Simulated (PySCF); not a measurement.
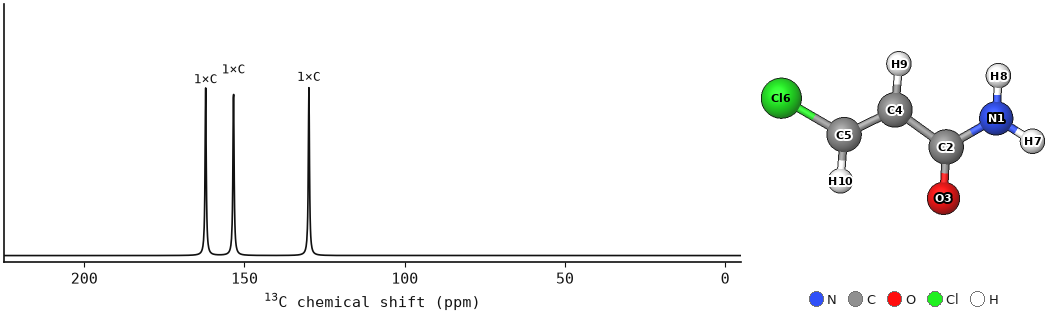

Spectrum and numbered structure of C₃H₄ClNO, SMILES NC(=O)/C=C/Cl. GIAO shifts, PBE0/pcSseg-1 in PySCF 2.14.0, at a PBE0-D3(BJ)/def2-SVP geometry (no frequency check), against TMS for ¹³C computed at the same level. Gas phase, fully decoupled, line heights follow the number of nuclei, widths are arbitrary (no quadrupolar broadening); values of one conformer, averaged over methyl-type rotors and exact or near symmetry; other conformers aren't averaged in.

**Which atoms give which ¹³C line?**

```
δ (ppm)  nuclei  atoms
  162.1       1     C2
  153.4       1     C5
  129.9       1     C4
```

The PBE0/pcSseg-1 NMR shielding run behind this (10 atoms in its input) took 10 s (wall time) on one thread (processor not recorded).
